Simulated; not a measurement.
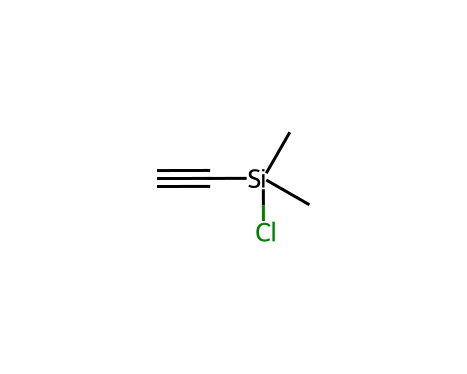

The geometry was computed by an optimisation with PBE-D4/def2-SVP. No frequency run is at hand to confirm it as a minimum. Level of theory: RKS PBE-D4/def2-SVP.

Computed properties:

The species is C4H7ClSi (`C#C[Si](C)(C)Cl`).
- dipole moment: 2.03 D
- dispersion correction: −32.0 kJ/mol

Run time: the run behind this (13 atoms in its input) took 13 s of wall time on 2 threads of AMD EPYC 7R13. The host was shared with other jobs. The program was a development build.
